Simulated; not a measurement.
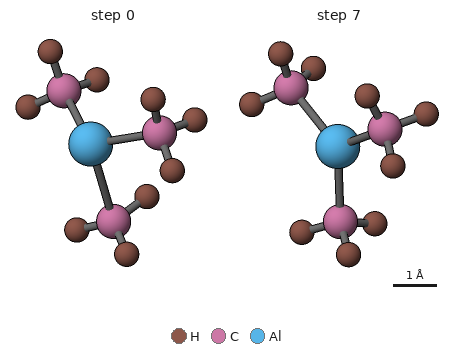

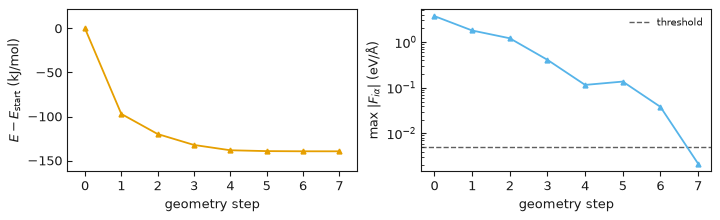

First and last geometry of a relaxation of C3H9Al, with the history of the run. A ball-and-stick model, seen from a free direction.



Computed with an electronic-structure code, RKS PBE0-D4/def2-TZVP. (force threshold 0.005 eV/Å; at most 200 steps)

**Read the history and describe the run.**

It converged. The largest moves after the best rigid fit, 0.71 Å, are those of Al and H atoms. Largest moves by element: H 0.71 Å, Al 0.71 Å, C 0.09 Å. Near-neighbour distances that change, for instance: Al–C 2.306 → 1.959 Å, C–H 1.082 → 1.094 Å. Bond angles that change, for instance: Al–C–H 88.2° → 109.9°, C–Al–C 102.0° → 119.9°, H–C–H 117.0° → 106.6°. The energy falls by 139.5 kJ/mol in 7 geometry steps. Largest force component: 3.7 eV/Å at the start, 0.0022 eV/Å at the end. The run took about 13 s of wall time on a shared GPU.

| step | E − E(0), kJ/mol | largest force component, eV/Å |
| --- | --- | --- |
| 0 | 0.00 | 3.7324 |
| 1 | -97.05 | 1.8066 |
| 2 | -119.86 | 1.2193 |
| 3 | -132.27 | 0.4106 |
| 4 | -138.29 | 0.1157 |
| 5 | -139.25 | 0.1369 |
| 6 | -139.46 | 0.0382 |
| 7 | -139.48 | 0.0022 |

Hardware used: one NVIDIA H100 GPU, with 5 threads of AMD EPYC 7R13. The host and GPU were shared with other jobs. The program was a development build.
